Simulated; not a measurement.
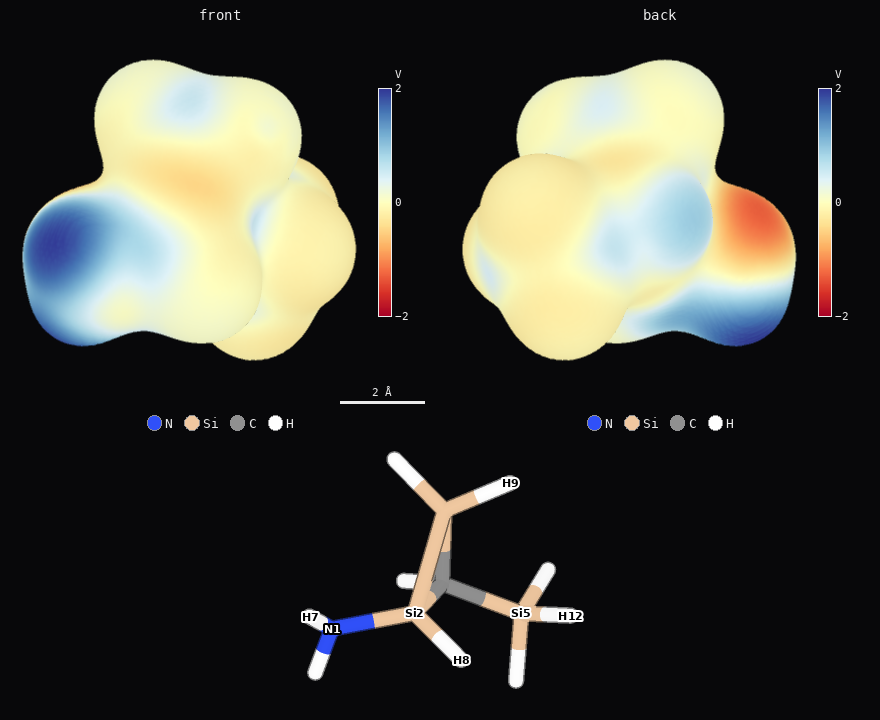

The picture shows: CH9NSi3 (SMILES N[SiH]1[SiH2]C1[SiH3]). The electrostatic potential painted on the density surface at 0.002 e/bohr³, seen from the front and from behind; red is negative and blue positive. The bare structure is drawn below in the same view.

These are results of RKS PBE-D4/6-31G*, not measurements.

```yaml
atoms:
  - { symbol: N, position_ang: [-1.9634, 1.8374, 0.4186] }
  - { symbol: Si, position_ang: [-0.9803, 0.4569, 0.8323] }
  - { symbol: Si, position_ang: [1.2569, 0.7787, 0.9269] }
  - { symbol: C, position_ang: [0.2771, -0.0528, -0.5151] }
  - { symbol: Si, position_ang: [0.5692, -1.8738, -0.8139] }
  - { symbol: H, position_ang: [-2.7911, 1.6794, -0.1603] }
  - { symbol: H, position_ang: [-2.1804, 2.4961, 1.1676] }
  - { symbol: H, position_ang: [-1.6353, -0.7135, 1.5132] }
  - { symbol: H, position_ang: [2.1983, -0.1140, 1.6748] }
  - { symbol: H, position_ang: [1.8519, 2.1166, 0.6173] }
  - { symbol: H, position_ang: [0.2394, 0.5438, -1.4403] }
  - { symbol: H, position_ang: [0.6000, -2.6046, 0.4988] }
  - { symbol: H, position_ang: [1.8808, -2.1300, -1.5040] }
  - { symbol: H, position_ang: [-0.5209, -2.4882, -1.6503] }
```

Question: Which sites attract a positive test charge, and which a negative one?

Answer: A positive charge is drawn to the negative regions and a negative charge to the positive ones. The most negative region (about −1.2 V) lies over N1, the most positive (about +1.9 V) over H6 and H7. N1 is a likely acceptor of a hydrogen bond.

The PBE-D4/6-31G* relaxation behind this (14 atoms in its input) took 34 s (wall time) on 2 threads of Arm Neoverse V2, with a peak memory of 0.16 GiB. Command: `dft run input.yaml --threads 2 --pin off --max-ram 3072MiB --backend cpu --events-out ev --progress --plain --runs-dir out`. The host was shared, so the time is rough. The program was a development build.
